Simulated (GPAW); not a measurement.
## CdS (Greenockite): optical spectrum from first principles

Wanted: where CdS (Greenockite) starts to absorb, how strongly, and its refractive index. The cell comes from an older database entry, whose edges can differ from later determinations, mostly by under a per cent.

Calculated with GPAW 26.7.0; DFT, LDA, plane-wave PAW (GPAW data sets), scalar-relativistic, RPA, optical limit.

The database entry behind the starting cell differs from later determinations by our own check (about 0.35 % long), so it need not match the best structure at ambient conditions.

### Step 1. Set-up

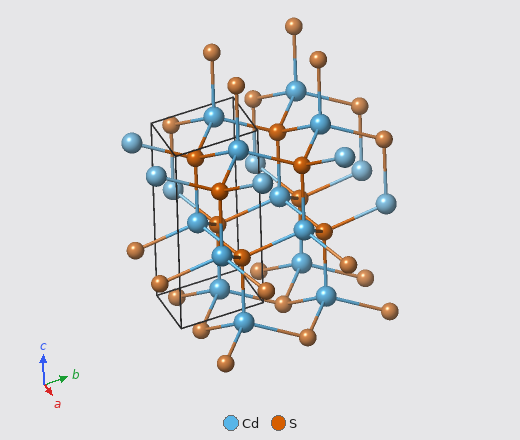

The starting structure, seen slightly off an axis (cadmium blue, sulfur orange). 2×2×1 cells are drawn. Some periodic images of atoms are drawn too.

### Step 2. Ground state

The self-consistent density comes first; it also tells whether there is a gap, which decides the occupations and the need for a Drude term.

This step: DFT, LDA, plane-wave PAW (GPAW data sets), scalar-relativistic, ground state (GPAW 26.7.0).

Contents of gs.py:

```python
from ase import Atoms
from ase.dft.bandgap import bandgap
from gpaw import GPAW, PW, FermiDirac

atoms = Atoms(['Cd', 'Cd', 'S', 'S'],
              cell=[[4.149999999997, 0.000000000000, 0.000000000000],
                    [-2.074999999998, 3.594005425703, 0.000000000000],
                    [0.000000000000, 0.000000000000, 6.737000000000]],
              scaled_positions=[[0.666666666667, 0.333333333333, 0.500000000000],
                                [0.333333333333, 0.666666666667, 0.000000000000],
                                [0.666666666667, 0.333333333333, 0.875000000000],
                                [0.333333333333, 0.666666666667, 0.375000000000]],
              pbc=[True, True, True])
atoms.calc = GPAW(mode=PW(500), xc='LDA', kpts={'size': (6, 6, 4), 'gamma': True},
                  occupations=FermiDirac(0.05), maxiter=150, txt='gs.txt')
print('energy (eV)', atoms.get_potential_energy())
print('Fermi level (eV)', atoms.calc.get_fermi_level())
print('valence electrons', atoms.calc.get_number_of_electrons())
print('gap (eV)', bandgap(atoms.calc, output=None)[0])
print('direct gap (eV)', bandgap(atoms.calc, direct=True, output=None)[0])
atoms.calc.write('gs.gpw')
```

The run is started by

```bash
$ OMP_NUM_THREADS=1 python gs.py
```

Numbers of over 12 decimals in the logs are rounded to 6 here.

Output:

```text
__  _  _
 | _ |_)|_||  |
 |__||  | ||/\| - 26.7.0

Versions:
  Python: 3.12.14
  ASE:    3.29.0
  Numpy:  2.5.5
  Scipy:  1.18.1
  Libxc:  7.0.0

Input parameters:
  mode=PW(ecut=500.0),
  kpts=MonkhorstPack(size=(6, 6, 4), gamma=True),
  maxiter=150,
  occupations=Occupations(name='fermi-dirac', width=0.05, fixmagmom=False),
  xc=XC(name='LDA')

Diagonalizing LCAO Hamiltonian
Converting LCAO to pw mode

            S

            Cd
        S

        Cd

Atoms  # Å, Bohr magnetons
|   | symbol |         x |        y |        z |    initial magnetic moments |
| 0 |     Cd |  2.075000 | 1.198002 | 3.368500 | ( 0.0000,  0.0000,  0.0000) |
| 1 |     Cd | -0.000000 | 2.396004 | 0.000000 | ( 0.0000,  0.0000,  0.0000) |
| 2 |      S |  2.075000 | 1.198002 | 5.894875 | ( 0.0000,  0.0000,  0.0000) |
| 3 |      S | -0.000000 | 2.396004 | 2.526375 | ( 0.0000,  0.0000,  0.0000) |

Unit cell  # Å
| periodic |         x |        y |        z |  lengths |     angles |
|      yes |  4.150000 | 0.000000 | 0.000000 | 4.150000 |  90.000000 |
|      yes | -2.075000 | 3.594005 | 0.000000 | 4.150000 |  90.000000 |
|      yes |  0.000000 | 0.000000 | 6.737000 | 6.737000 | 120.000000 |

Number of symmetries: 6
Symmetry operations  # r_c * U_cc + t_c -> r_c
|   | kind |            matrix            |
| 0 |  σ   |  1, 1, 0,  0,-1, 0,  0, 0, 1 |
| 1 |  E   |  1, 0, 0,  0, 1, 0,  0, 0, 1 |
| 2 |  C3  |  0, 1, 0, -1,-1, 0,  0, 0, 1 |
| 3 |  σ   |  0,-1, 0, -1, 0, 0,  0, 0, 1 |
| 4 |  σ   | -1, 0, 0,  1, 1, 0,  0, 0, 1 |
| 5 |  C3  | -1,-1, 0,  1, 0, 0,  0, 0, 1 |

BZ-sampling:
  Number of BZ points: 144
  Number of IBZ points: 24

  Monkhorst-Pack size: [6, 6, 4]
  Monkhorst-Pack shift: [0.083333, 0.083333, 0.125]

K-points  # in reciprocal-cell coordinates
|     |                                coordinates |     weight |
|   0 | (  0.00000000,   0.00000000,   0.00000000) | 0.00694444 |
|   1 | (  0.00000000,   0.00000000,   0.25000000) | 0.01388889 |
|   2 | (  0.00000000,   0.00000000,   0.50000000) | 0.00694444 |
|   3 | (  0.16666667,   0.00000000,  -0.25000000) | 0.04166667 |
|   4 | (  0.16666667,   0.00000000,   0.00000000) | 0.04166667 |
|   5 | (  0.16666667,   0.00000000,   0.25000000) | 0.04166667 |
|   6 | (  0.16666667,   0.00000000,   0.50000000) | 0.04166667 |
|   7 | (  0.33333333,  -0.16666667,   0.00000000) | 0.04166667 |
|   8 | (  0.33333333,  -0.16666667,   0.25000000) | 0.08333333 |
|   9 | (  0.33333333,  -0.16666667,   0.50000000) | 0.04166667 |
| ... |                                            |            |
|  23 | (  0.50000000,   0.50000000,   0.50000000) | 0.02083333 |

Plane wave coefficients: 2566
Cutoff: 500.0 eV

Spin-components: 1 (collinear spins)
Bands:           26
Projectors:      22
Spin-degeneracy: 2
Datatype:        complex128

Parallelization:
  kpt:    1
  domain: 1
  band:   1

Density:
  Valence electrons: 36.0
  Components: 1
  Grid points: [24 24 35]
  Charge: 0.0  # |e|

Potential:
  Grid points: [24 24 35]

species:
  Cd:
    name:    Cadmium
    id:
    Z:       48.0
    valence: 12
    core:    36
    charge:  0.0  # [|e|]
    compensation charges:
      type: gauss
      rc: 0.38  # [Å]
      lmax: 2
    cutoffs:
      filter: 2.12  # [Å]
      core: 2.62  # [Å]
    projectors
    | kind |    occ | energy [eV] | rcut [Å] |
    |   5s |  2.000 |      -5.950 |    1.191 |
    |   5p |  0.000 |      -1.328 |    1.228 |
    |   4d | 10.000 |     -11.904 |    1.164 |
    |    s |        |      21.261 |    1.191 |
    |    p |        |      25.883 |    1.228 |
    |    d |        |      15.307 |    1.164 |

    Using partial waves for Cd as LCAO basis

  S:
    name:    Sulfur
    id:
    Z:       16.0
    valence: 6
    core:    10
    charge:  0.0  # [|e|]
    compensation charges:
      type: gauss
      rc: 0.24  # [Å]
      lmax: 2
    cutoffs:
      filter: 1.77  # [Å]
      core: 1.66  # [Å]
    projectors
    | kind |    occ | energy [eV] | rcut [Å] |
    |   3s |  2.000 |     -17.278 |    0.974 |
    |   3p |  4.000 |      -7.106 |    0.979 |
    |    s |        |       9.933 |    0.974 |
    |    p |        |      20.105 |    0.979 |
    |    d |        |       0.000 |    0.900 |

    Using partial waves for S as LCAO basis

Reference energy: -325721.101191  # eV

eigensolver:
  PPCG
  Converge bands: occupied
  niter=2

density mixing:
  MSR1-Mixer
  Pratt-step length: 0.05
  Maximum mixing coefficient: 0.75
  Old densities: 10
  SVD Regularization: 0.005
  Good broyden scale: 1.0
  Trust region scale: 1.0
  Backstep threshold: 4.0
  History deletion threshold: 6.0
  Fourier metric: weight=20.0, sigma=0.015

occupation numbers:
  Fermi-Dirac:
    width: 0.0500  # eV

poisson solver:
  ecut: 4000.0  # eV

xc functional:
  name: None

convergence criteria:
- Maximum [total energy] change in last 3 cyles: 0.0005 eV / valence electron
- Maximum integral of absolute [dens]ity change: 0.0001 electrons / valence electron
- Maximum integral of absolute [eigenst]ate change: 4e-08 eV^2 / valence electron
maximum number of iterations: 150

SCF iterations
|iter     |      energy | eigst |  dens |
|iter:   1||  -16.132239 | -0.38 |       |
|iter:   2||  -15.931401 | -1.98 | -1.15 |
|iter:   3||  -15.202131 | -1.25 | -1.19 |
|iter:   4||  -15.180963 | -2.99 | -1.70 |
|iter:   5||  -15.177371 | -3.47 | -2.16 |
|iter:   6||  -15.177314c| -4.88 | -2.77 |
|iter:   7||  -15.177318c| -6.34 | -3.51 |
|iter:   8||  -15.177318c| -7.62c| -4.36c|

Converged in 8 steps
SCF loop duration: 20.915 s (2.614 s/step)
Energy contributions relative to reference atoms: (reference = -325721.101191)

Energy contributions:
  Kinetic:          26.968690
  Coulomb:         -24.693953
  Zero:              0.192523
  External:          0.000000
  Xc:              -17.644577
  Entropy:          -0.000003
  Spinorbit:         0.000000
  ----------------------------
  Free energy:     -15.177320
  Extrapolated:    -15.177318

dipole moment: (-0.000005, -0.000019, -19.087776)  # |e|*Ang

Fermi level: 3.664
Eigenvalues  # (at kpt = [0.000, 0.000, 0.000])
| band index |      eig [eV] | occ [0-2] |
|          0 |        -9.125 |     2.000 |
|        ... |               |           |
|         10 |        -3.960 |     2.000 |
|         11 |        -3.625 |     2.000 |
|         12 |        -1.275 |     2.000 |
|         13 |         2.407 |     2.000 |
|         14 |         2.407 |     2.000 |
|         15 |         3.142 |     2.000 |
|         16 |         3.190 |     2.000 |
|         17 |         3.190 |     2.000 |
|         18 |         4.084 |     0.000 |
|         19 |         5.714 |     0.000 |
|         20 |         9.422 |     0.000 |
|         21 |         9.422 |     0.000 |
|         22 |         9.751 |     0.000 |
|         23 |        10.551 |     0.000 |
|         24 |        10.551 |     0.000 |
|         25 |        10.590 |     0.000 |

Gap: 0.894 eV
Transition (v -> c):
  (s=0, k=0, n=17, [0.00, 0.00, 0.00]) -> (s=0, k=0, n=18, [0.00, 0.00, 0.00])
No difference between direct/indirect transitions

--- standard output ---
energy (eV) -15.177318
Fermi level (eV) 3.663887
valence electrons 36.0
gap (eV) 0.894334
direct gap (eV) 0.894334
```

Run time: 23 s. Hardware: 1 thread of Arm Neoverse V2, shared host; peak memory 0.18 GiB.

Numbers from this step:

| Quantity | Value |
| --- | --- |
| energy | -15.18 eV |
| Fermi energy | 3.664 eV |
| gap on the k-mesh | 0.8943 eV |
| direct gap on the mesh | 0.8943 eV |
| electrons | 36 |

There is a gap, 0.89 eV on this mesh (points off the mesh can give less), so no carriers' term is needed.

### Step 3. Bands for the response

The response needs many more empty bands than the density does.

This step: DFT, LDA, plane-wave PAW (GPAW data sets), scalar-relativistic, bands at fixed density (GPAW 26.7.0).

Contents of nscf.py:

```python
from ase.dft.bandgap import bandgap
from gpaw import GPAW, FermiDirac

calc = GPAW('gs.gpw').fixed_density(kpts={'size': (12, 12, 6), 'gamma': True}, nbands=72, convergence={'bands': 66},
                                    occupations=FermiDirac(0.001), txt='nscf.txt')
print('gap (eV)', bandgap(calc, output=None)[0])
print('direct gap (eV)', bandgap(calc, direct=True, output=None)[0])
print('top band over the Fermi level (eV)', min(calc.get_eigenvalues(kpt=k)[65] for k in range(len(calc.get_ibz_k_points()))) - calc.get_fermi_level())
calc.write('full.gpw', mode='all')
```

The run is started by

```bash
$ OMP_NUM_THREADS=1 python nscf.py
```

Output:

```text
Diagonalizing LCAO Hamiltonian
Converting LCAO to pw mode
convergence criteria:
- Maximum integral of absolute [eigenst]ate change: 4e-08 eV^2 / valence electron
maximum number of iterations: 150

SCF iterations
|iter     |      energy | eigst |  dens |
|iter:   1||             | +3.58 |       |
|iter:   2||             | +2.34 |       |
|iter:   3||             | +1.31 |       |
|iter:   4||             | +0.37 |       |
|iter:   5||             | -0.30 |       |
|iter:   6||             | -0.78 |       |
|iter:   7||             | -1.24 |       |
|iter:   8||             | -1.62 |       |
|iter:   9||             | -2.01 |       |
|iter:  10||             | -2.37 |       |
|iter:  11||             | -2.74 |       |
|iter:  12||             | -3.10 |       |
|iter:  13||             | -3.47 |       |
|iter:  14||             | -3.85 |       |
|iter:  15||             | -4.26 |       |
|iter:  16||             | -4.64 |       |
|iter:  17||             | -5.04 |       |
|iter:  18||             | -5.42 |       |
|iter:  19||             | -5.80 |       |
|iter:  20||             | -6.14 |       |
|iter:  21||             | -6.44 |       |
|iter:  22||             | -6.71 |       |
|iter:  23||             | -6.96 |       |
|iter:  24||             | -7.19 |       |
|iter:  25||             | -7.39 |       |
|iter:  26||             | -7.59c|       |
SCF steps: 26
  __  _  _
 | _ |_)|_||  |
 |__||  | ||/\| - 26.7.0

Versions:
  Python: 3.12.14
  ASE:    3.29.0
  Numpy:  2.5.5
  Scipy:  1.18.1
  Libxc:  7.0.0

Input parameters:
  mode=PW(ecut=500.0),
  convergence={'bands': 66},
  gpts=array([24, 24, 35]),
  kpts=MonkhorstPack(size=(12, 12, 6), gamma=True),
  maxiter=150,
  nbands=72,
  occupations=Occupations(name='fermi-dirac', width=0.001, fixmagmom=False),
  parallel={},
  xc=XC(name='LDA')

--- standard output ---
gap (eV) 0.894334
direct gap (eV) 0.894334
top band over the Fermi level (eV) 29.650874216564
```

The job ended after 12 min (1 thread; peak memory 0.52 GiB).

### Step 4. Dielectric function, RPA

Local fields let the induced charge screen the field inside the cell, which as a rule lowers ε, most along directions where the density is uneven.

This step: DFT, LDA, plane-wave PAW (GPAW data sets), scalar-relativistic, RPA, optical limit (GPAW 26.7.0).

Contents of df.py:

```python
from gpaw.response.df import DielectricFunction

df = DielectricFunction('full.gpw', frequencies={'type': 'nonlinear', 'domega0': 0.03, 'omega2': 8},
                        ecut=50,
                        eta=0.15,
                        nbands=66,
                        txt='df.txt')
for direction in ['x', 'z']:
    df.get_dielectric_function(xc='RPA', direction=direction, filename=f'df_{direction}.csv')
```

The run is started by

```bash
$ OMP_NUM_THREADS=1 python df.py
```

Output:

```text
Using integrator: PointIntegrator
NonLinearFrequencyDescriptor(from 0.000 to 46.548 eV, 456 points)
Nonperiodic BCs:  [False False False]
Using integrator: PointIntegrator
NonLinearFrequencyDescriptor(from 0.000 to 46.548 eV, 456 points)
Nonperiodic BCs:  [False False False]

Calculating chi0 body with:
    Ground state adapter containing:
    Number of spins: 1
    Number of kpoints: 864
    Number of irreducible kpoints: 100
    Number of completely occupied states: 18
    Number of partially occupied states: 18

    Linear response parametrization:
    q_c: [0.0, 0.0, 0.0]
    Number of frequency points: 456
    Planewave cutoff: 50.0
    Number of bands: 66
    Number of planewaves: 97
    Broadening (eta): 0.15

Integrating chi0 body.

Symmetries of q_c:
    Direct symmetries (Uq -> q): 6
    Indirect symmetries (TUq -> q): 6
In total 12 allowed symmetries.

100 groups of equivalent kpoints. 88.425926% reduction.

Integral kind: spectral function

Calculating chi0 optical extensions with:
    Ground state adapter containing:
    Number of spins: 1
    Number of kpoints: 864
    Number of irreducible kpoints: 100
    Number of completely occupied states: 18
    Number of partially occupied states: 18

    Linear response parametrization:
    Number of frequency points: 456
    Planewave cutoff: 50.0
    Number of bands: 66
    Number of planewaves: 97
    Broadening (eta): 0.15
Integrating chi0 head and wings.

Symmetries of q_c:
    Direct symmetries (Uq -> q): 6
    Indirect symmetries (TUq -> q): 6
In total 12 allowed symmetries.

100 groups of equivalent kpoints. 88.425926% reduction.

Integral kind: spectral function wings
```

Run time: 68 s. Hardware: 1 thread; peak memory 0.46 GiB.

Read-outs, printed or worked out from the files:

```
electronic dielectric constant ε∞, mean over x, y and z (by symmetry where fewer were run) : 6.434
centre of weight of the strongest loss peak in the window                                  : 16.39 eV
```

(Continued in part 2 of 2.)

[Machine, clock and banner lines and Python warnings are left out of the logs.]

[Logs are printed without paths, hosts, clocks, repeated set-up lines and the standing remarks that a program may print on its own settings, such as how far it seeks lower states.]

[Hosts, paths, dates, database ids (printed as entryN), source tags and the programs' standing remarks are cut or masked in the printed files.]
